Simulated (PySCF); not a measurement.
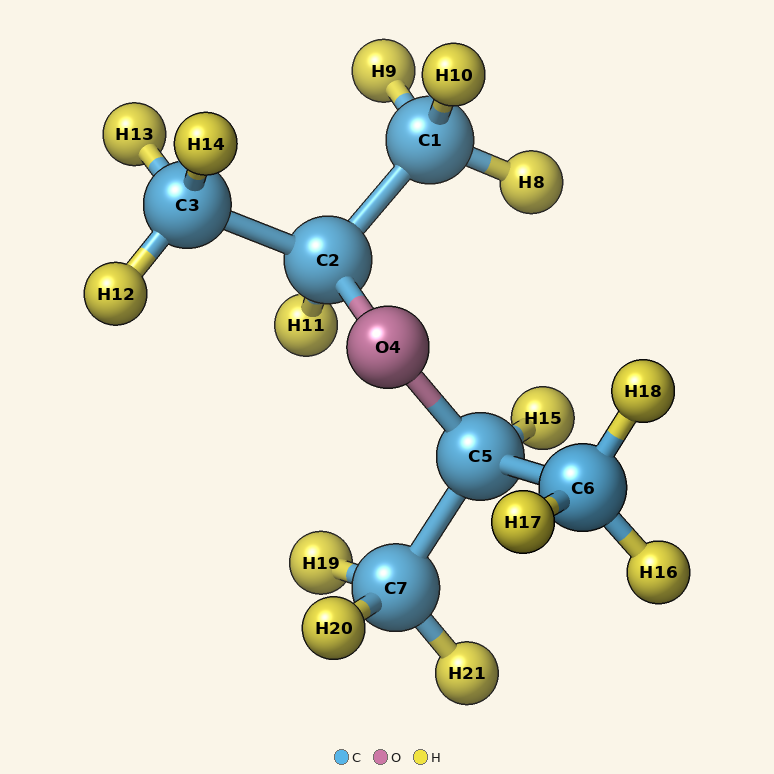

Computed geometry: PBE0-D3(BJ)/def2-SVP optimisation. No frequency run is at hand to confirm it as a minimum.

Give the bond lengths. Leave out bonds to hydrogen.

```json
{"bond": "C1–C2", "length (Å)": "1.522", "order": "single"}
{"bond": "C2–C3", "length (Å)": "1.516", "order": "single"}
{"bond": "C2–O4", "length (Å)": "1.411", "order": "single"}
{"bond": "O4–C5", "length (Å)": "1.411", "order": "single"}
{"bond": "C5–C6", "length (Å)": "1.516", "order": "single"}
{"bond": "C5–C7", "length (Å)": "1.522", "order": "single"}
```

Run time: the PBE0-D3(BJ)/def2-SVP geometry optimisation behind this (21 atoms in its input) needed 38 s on one thread (processor not recorded).
